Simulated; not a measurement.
Geometry relaxation of ZnH3ClO

ZnH3ClO, computed with RKS BLYP-D4/def2-SVP.

The input holds or restrains some coordinates. It belongs to a series of runs on one base structure; here: pulled along the bonds that form and break, towards end A.

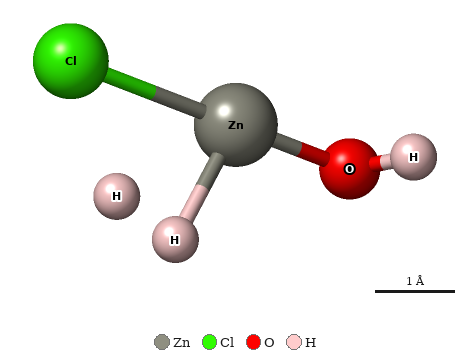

**Figure 1.** The input geometry (ball-and-stick view, seen at a tilt). Sticks mark near contacts.

Summary:

- outcome: converged under the restraints of the input
- total energy: −63028.1790 eV
- mean-field energy: −63027.9946 eV
- largest force (length of the vector) at the end, held atoms and coordinates included: 1.847 eV/Å
- hardware: 1 thread of AMD EPYC (Zen 3), 32 GiB of memory available, shared host
- wall time: 15 s
- peak memory: 0.16 GiB

Input file:
```yaml
crystal:
  periodic: [false, false, false]
  atoms:
    - { symbol: Zn, position_ang: [0.0, 0.0, 0.0] }
    - { symbol: Cl, position_ang: [0.0, 0.0, 2.59] }
    - { symbol: O, position_ang: [0.0, 0.0, -1.79] }
    - { symbol: H, position_ang: [0.2547, -0.9174, -2.1271] }
    - { symbol: H, position_ang: [-1.7461, -0.3167, 0.5897] }
    - { symbol: H, position_ang: [-1.486, -0.2695, 1.5637] }
basis:
  gaussian: { orbitals: def2-SVP }
hamiltonian:
  xc: blyp
  dispersion: d4
relax:
  f_tol: 0.15
  max_steps: 25
  restrain:
    - { distance: [0, 4], at: 2.77, k: 30.0 }
    - { distance: [5, 1], at: 2.57, k: 30.0 }
    - { distance: [0, 1], at: 2.24, k: 30.0 }
    - { distance: [5, 4], at: 0.66, k: 30.0 }
output:
  orbitals: {}
```

Command:
```bash
dft run input.yaml --threads 1 --pin off --max-ram 2048MiB --backend cpu --events-out ev --progress --plain --runs-dir out
```

What the program printed:
```
The last accepted step is kept in [file] (removed where the run ends without a failure and the disk answers)
Engine: dft, x86_64-unknown-linux-gnu
Functional definition: BLYP
  parameter beta = 0.0042
  parameter a = 0.04918
  parameter b = 0.132
  parameter c = 0.2533
  parameter d = 0.349
  exchange = b88_x(beta = beta)
  correlation = lyp_c(a = a, b = b, c = c, d = d)
870 factors; their error is unknown
mean field evaluation 1: about -63015.9897 eV, gradient 7.8e1 eV
mean field evaluation 2: about -62881.2310 eV, gradient 2.1e2 eV
mean field evaluation 4: about -63024.8313 eV, gradient 2.5e1 eV
mean field evaluation 8: about -63026.4513 eV, gradient 2.1e-1 eV
mean field evaluation 16: about -63026.4100 eV, gradient 3.1e-4 eV
mean field -63026.41000566 eV, -2316.1778468727 hartree, gradient 4.3e-5 eV, S^2 0.000000; 0 other end points of the search recorded, 0 dependent functions left out
the calculation of the forces begins
reference -63026.41032172 eV, -2316.1778584878 hartree; 29, 29 occupied and 49, 49 virtual orbitals, 870 factors
relax step   1: F+E_penalty+E_count = -63026.63771627 eV  Δ(F+E_penalty+E_count) = +0.000e0 eV  max|allowed force component| = 2.224e0 eV/Å  E_restraint = 24.12091170 eV  max|allowed force component, restraints' pulls added| = 2.507e1 eV/Å  Δτ_max = 0.0000 Å  (28 SCF iters, accepted)
  distance Zn 0 - H 4 = 1.8700 Å
  distance H 5 - Cl 1 = 1.8260 Å
  distance Zn 0 - Cl 1 = 2.5900 Å
  distance H 5 - H 4 = 1.0092 Å
these checks for a lower state are left out or cut short: starts, cluster_reference, orbital_swaps, neighbouring_geometries, increment
870 factors; their error is unknown
mean field -63027.11622455 eV, -2316.2037999383 hartree, gradient 9.4e-6 eV, S^2 0.000000; 0 other end points of the search recorded, 0 dependent functions left out
the calculation of the forces begins
reference -63027.11654203 eV, -2316.2038116055 hartree; 29, 29 occupied and 49, 49 virtual orbitals, 870 factors
relax step   2: F+E_penalty+E_count = -63027.30784396 eV  Δ(F+E_penalty+E_count) = -6.701e-1 eV  max|allowed force component| = 1.674e0 eV/Å  E_restraint = 9.60217929 eV  max|allowed force component, restraints' pulls added| = 1.574e1 eV/Å  Δτ_max = 0.1949 Å  (36 SCF iters, accepted)
  distance Zn 0 - H 4 = 2.2040 Å
  distance H 5 - Cl 1 = 2.1012 Å
  distance Zn 0 - Cl 1 = 2.5246 Å
  distance H 5 - H 4 = 0.7980 Å
these checks for a lower state are left out or cut short: starts, cluster_reference, orbital_swaps, neighbouring_geometries, increment
870 factors; their error is unknown
mean field evaluation 32: about -63027.4514 eV, gradient 1.3e-4 eV
mean field -63027.45144145 eV, -2316.2161189323 hartree, gradient 1.8e-5 eV, S^2 0.000000; 0 other end points of the search recorded, 0 dependent functions left out
the calculation of the forces begins
reference -63027.45175669 eV, -2316.2161305172 hartree; 29, 29 occupied and 49, 49 virtual orbitals, 870 factors
relax step   3: F+E_penalty+E_count = -63027.63789327 eV  Δ(F+E_penalty+E_count) = -3.300e-1 eV  max|allowed force component| = 3.089e0 eV/Å  E_restraint = 1.62227377 eV  max|allowed force component, restraints' pulls added| = 8.111e0 eV/Å  Δτ_max = 0.1945 Å  (35 SCF iters, accepted)
  distance Zn 0 - H 4 = 2.5305 Å
  distance H 5 - Cl 1 = 2.3945 Å
  distance Zn 0 - Cl 1 = 2.3775 Å
  distance H 5 - H 4 = 0.6927 Å
these checks for a lower state are left out or cut short: starts, cluster_reference, orbital_swaps, neighbouring_geometries, increment
870 factors; their error is unknown
mean field -63027.83695090 eV, -2316.2302861434 hartree, gradient 1.8e-5 eV, S^2 0.000000; 0 other end points of the search recorded, 0 dependent functions left out
the calculation of the forces begins
reference -63027.83726530 eV, -2316.2302976972 hartree; 29, 29 occupied and 49, 49 virtual orbitals, 870 factors
relax step   4: F+E_penalty+E_count = -63028.02207669 eV  Δ(F+E_penalty+E_count) = -3.842e-1 eV  max|allowed force component| = 2.993e0 eV/Å  E_restraint = 0.02536271 eV  max|allowed force component, restraints' pulls added| = 2.163e0 eV/Å  Δτ_max = 0.1995 Å  (28 SCF iters, accepted)
  distance Zn 0 - H 4 = 2.7546 Å
  distance H 5 - Cl 1 = 2.5778 Å
  distance Zn 0 - Cl 1 = 2.2174 Å
  distance H 5 - H 4 = 0.6897 Å
these checks for a lower state are left out or cut short: starts, cluster_reference, orbital_swaps, neighbouring_geometries, increment
870 factors; their error is unknown
mean field -63027.98661407 eV, -2316.2357861635 hartree, gradient 1.8e-5 eV, S^2 0.000000; 0 other end points of the search recorded, 0 dependent functions left out
the calculation of the forces begins
reference -63027.98693041 eV, -2316.2357977887 hartree; 29, 29 occupied and 49, 49 virtual orbitals, 870 factors
relax step   5: F+E_penalty+E_count = -63028.17305695 eV  Δ(F+E_penalty+E_count) = -1.510e-1 eV  max|allowed force component| = 1.194e0 eV/Å  E_restraint = 0.07955343 eV  max|allowed force component, restraints' pulls added| = 3.177e-1 eV/Å  Δτ_max = 0.1397 Å  (29 SCF iters, accepted)
  distance Zn 0 - H 4 = 2.7684 Å
  distance H 5 - Cl 1 = 2.5806 Å
  distance Zn 0 - Cl 1 = 2.2159 Å
  distance H 5 - H 4 = 0.7279 Å
these checks for a lower state are left out or cut short: starts, cluster_reference, orbital_swaps, neighbouring_geometries, increment
870 factors; their error is unknown
mean field -63027.99432163 eV, -2316.2360694108 hartree, gradient 1.8e-5 eV, S^2 0.000000; 0 other end points of the search recorded, 0 dependent functions left out
the calculation of the forces begins
reference -63027.99463776 eV, -2316.2360810284 hartree; 29, 29 occupied and 49, 49 virtual orbitals, 870 factors
relax step   6: F+E_penalty+E_count = -63028.17864295 eV  Δ(F+E_penalty+E_count) = -5.586e-3 eV  max|allowed force component| = 1.357e0 eV/Å  E_restraint = 0.07571755 eV  max|allowed force component, restraints' pulls added| = 1.479e-1 eV/Å  Δτ_max = 0.1762 Å  (28 SCF iters, accepted)
  distance Zn 0 - H 4 = 2.7738 Å
  distance H 5 - Cl 1 = 2.5767 Å
  distance Zn 0 - Cl 1 = 2.2097 Å
  distance H 5 - H 4 = 0.7238 Å
870 factors; their error is unknown
mean field evaluation 64: about -63028.0314 eV, gradient 5.5e-1 eV
```

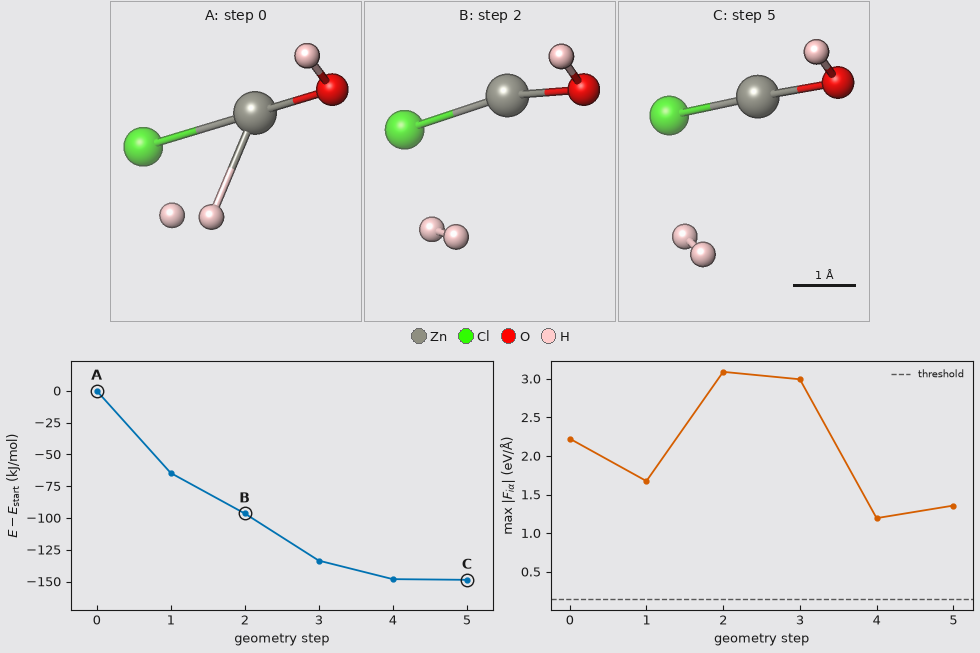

**Figure 2.** Frames of the restrained relaxation (ball-and-stick view, seen at a tilt) above the curves, on which the letters mark them (the first geometry is step 0 here and step 1 in the log).

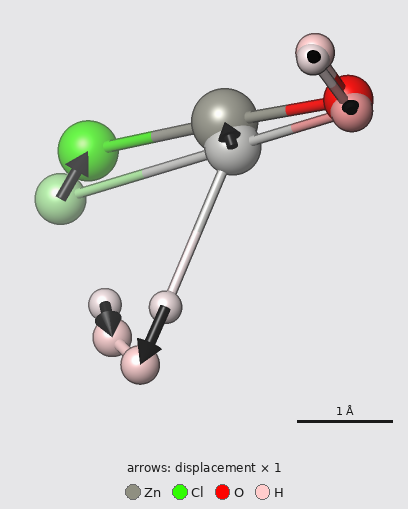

**Figure 3.** Start (faint) and end (solid) with the displacements as black arrows, at true length (ball-and-stick view, seen at a tilt). The two geometries are laid on each other by the best rigid fit. The largest move after the best rigid fit is that of H5, 0.67 Å. Largest moves by element: H 0.67 Å, Cl 0.58 Å, Zn 0.30 Å, O 0.17 Å. Distances before and after: Zn1–H5 1.870 → 2.774 Å, Zn1–Cl2 2.590 → 2.210 Å, H5–H6 1.009 → 0.724 Å, O3–H4 1.010 → 0.981 Å. New bonds form: H5–H6 (1.01 → 0.72 Å). Among the angles that change: Cl2–Zn1–O3 180.0° → 174.2°. After 5 geometry steps the energy has fallen by 148.7 kJ/mol. Largest force component: 2.2 eV/Å at the start, 1.4 eV/Å at the end. (Atoms are counted from 1 in the order of the input.)

```
mean field -63027.99432163 eV, -2316.2360694108 hartree, gradient 1.9e-5 eV, S^2 0.000000; 1 other end points of the search recorded, 0 dependent functions left out
the calculation of the forces begins
reference -63027.99463776 eV, -2316.2360810284 hartree; 29, 29 occupied and 49, 49 virtual orbitals, 870 factors
Total energy: -63028.17895908 eV, -2316.2428547121 hartree
Atom 0 at     0.285628    -0.040968     0.092289 Å, force     0.134956     0.104038     0.818670 eV/Å
Atom 1 at     0.475547     0.095970     2.289584 Å, force     0.117033    -0.027755    -0.835965 eV/Å
Atom 2 at     0.157213     0.028952    -1.699522 Å, force     0.015680    -0.147915     0.103409 eV/Å
Atom 3 at     0.366665    -0.850043    -2.082525 Å, force    -0.026716     0.112209     0.006924 eV/Å
Atom 4 at    -2.358895    -0.422812     0.837153 Å, force    -1.223166    -0.275154    -1.356883 eV/Å
Atom 5 at    -1.903557    -0.314699     1.389322 Å, force     0.982213     0.234578     1.263845 eV/Å
Dipole moment:     0.040550    -0.312536    -0.262284 e Å
```

Trajectory as extended XYZ (Å, eV, eV/Å), 6 frames, from step=1 to step=6:
```
6
Properties=species:S:1:pos:R:3:forces:R:3 step=1 energy=-63026.63772
Zn    0.0000    0.0000    0.0000   -0.1371  -0.1078   1.9275
Cl    0.0000    0.0000    2.5900    0.6638   0.1387  -0.9432
O     0.0000    0.0000   -1.7900    0.5575  -1.0817  -0.8291
H     0.2547   -0.9174   -2.1271   -0.2720   1.1683   0.4074
H    -1.7461   -0.3167    0.5897   -0.4911  -0.0747   1.6611
H    -1.4860   -0.2695    1.5637   -0.3212  -0.0428  -2.2238
6
Properties=species:S:1:pos:R:3:forces:R:3 step=2 energy=-63027.30784
Zn    0.1630    0.0284    0.0424   -0.0965  -0.1408   1.6744
Cl    0.1250    0.0229    2.5667    0.8278   0.1808  -1.6667
O     0.0049   -0.0055   -1.7805    0.2959  -0.6547   0.2409
H     0.2534   -0.9106   -2.1244   -0.1735   0.7596   0.3443
H    -1.9097   -0.3462    0.6914   -0.4777  -0.0848   0.0536
H    -1.6141   -0.2926    1.4307   -0.3759  -0.0602  -0.6465
6
Properties=species:S:1:pos:R:3:forces:R:3 step=3 energy=-63027.63789
Zn    0.3421    0.0557    0.1134   -0.4018  -0.2587   0.4983
Cl    0.2853    0.0530    2.4903    0.5515   0.1354  -1.7407
O     0.0085   -0.0119   -1.7441    0.3795  -0.2362   1.1906
H     0.2505   -0.8997   -2.1149   -0.0586   0.4422   0.3519
H    -2.0748   -0.3762    0.7264   -1.6528  -0.3015  -3.0892
H    -1.7890   -0.3244    1.3553    1.1822   0.2187   2.7892
6
Properties=species:S:1:pos:R:3:forces:R:3 step=4 energy=-63028.02208
Zn    0.4185    0.0377    0.1371   -0.3524  -0.1489  -0.0081
Cl    0.4287    0.0797    2.3541    0.3280   0.0720  -0.8867
O     0.0455    0.0015   -1.6742    0.2933  -0.1045   0.8472
H     0.2658   -0.8773   -2.0616   -0.0100   0.2266   0.1924
H    -2.2345   -0.4009    0.7348   -1.7824  -0.3068  -2.9929
H    -1.9013   -0.3443    1.3361    1.5234   0.2617   2.8480
6
Properties=species:S:1:pos:R:3:forces:R:3 step=5 energy=-63028.17306
Zn    0.3311   -0.0574    0.1366    0.0666   0.2118   1.0421
Cl    0.4874    0.1201    2.3398    0.1369  -0.0708  -0.9016
O     0.1029    0.0402   -1.6374    0.0481  -0.0879   0.0319
H     0.2463   -0.8498   -2.0174   -0.0021  -0.0097  -0.1368
H    -2.3354   -0.4583    0.7636   -1.1941  -0.3404  -1.0965
H    -1.8098   -0.2984    1.2410    0.9446   0.2970   1.0610
6
Properties=species:S:1:pos:R:3:forces:R:3 step=6 energy=-63028.17864
Zn    0.2856   -0.0410    0.0923    0.1350   0.1040   0.8187
Cl    0.4755    0.0960    2.2896    0.1170  -0.0278  -0.8360
O     0.1572    0.0290   -1.6995    0.0157  -0.1479   0.1034
H     0.3667   -0.8500   -2.0825   -0.0267   0.1122   0.0069
H    -2.3589   -0.4228    0.8372   -1.2232  -0.2752  -1.3569
H    -1.9036   -0.3147    1.3893    0.9822   0.2346   1.2638
```

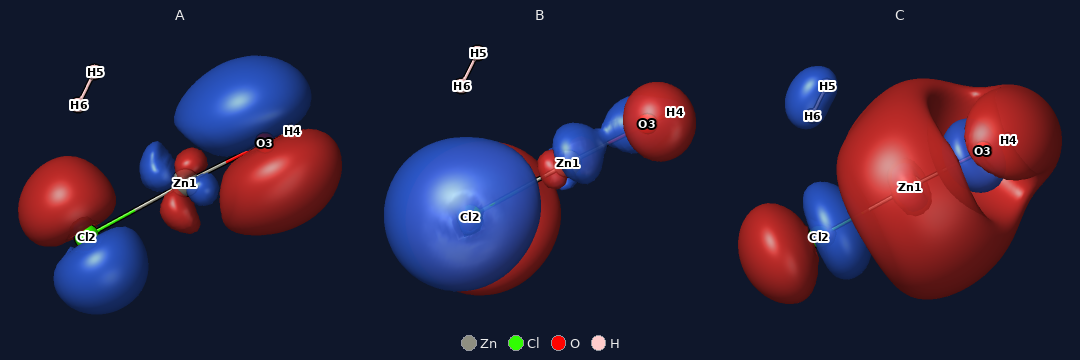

**Figure 4.** Three frontier orbitals at ±0.06 Å⁻³ᐟ² (red and blue are the two phases). B is the HOMO−1 (−6.74 eV). A is the HOMO (−6.24 eV). C is the LUMO (−2.17 eV). It lies mainly on Zn1 (55 %), Cl2 (20 %) and O3 (15 %). The HOMO–LUMO gap is 4.07 eV between the orbital energies.

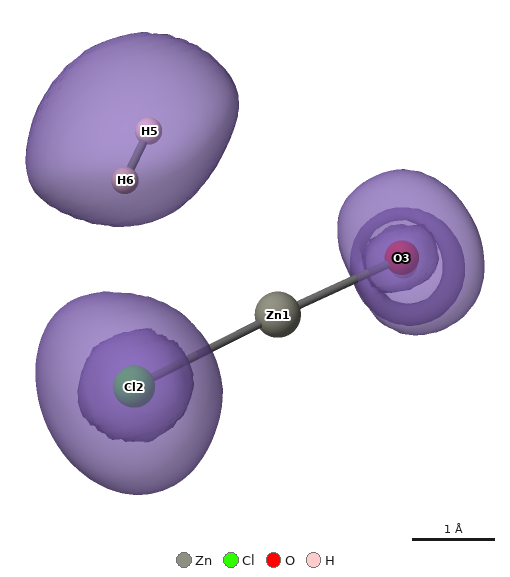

**Figure 5.** Isosurface of the ELF at 0.75 (purple), seen at a tilt. Core shells and regions of very low density are left out. Values along the shortest contacts: Zn1···H6 (2.56 Å): the ELF is only about 0.05 between them; a non-bonded, intermolecular contact. Zn–O (1.80 Å): the ELF peaks at about 0.85 in the valence shell of O, 0.6 Å from its nucleus, and is about 0.20 at the midpoint.

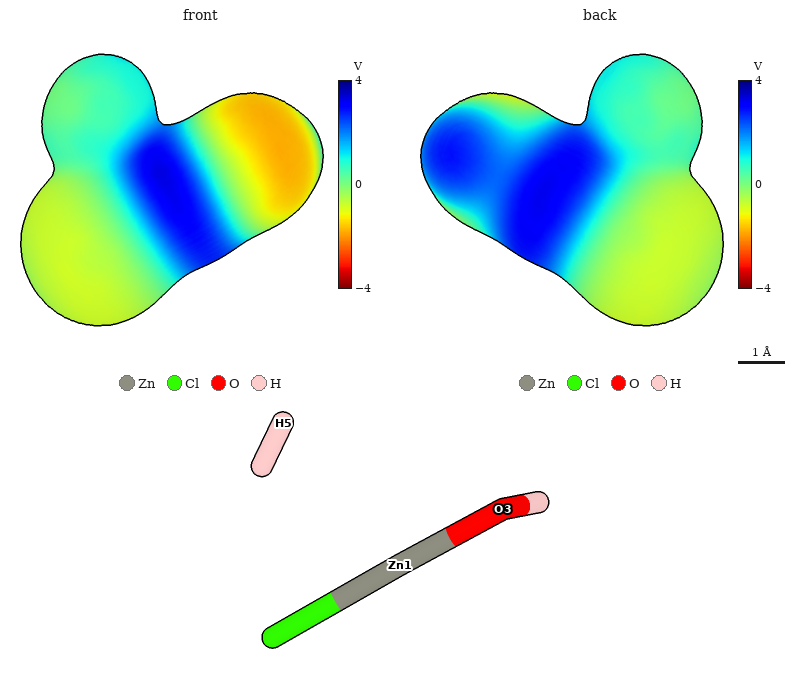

**Figure 6.** The electrostatic potential painted on the density surface at 0.004 e/bohr³, seen face on and from behind; the colour scale runs from red (negative) to blue (positive). The bare structure is drawn below in the same view.
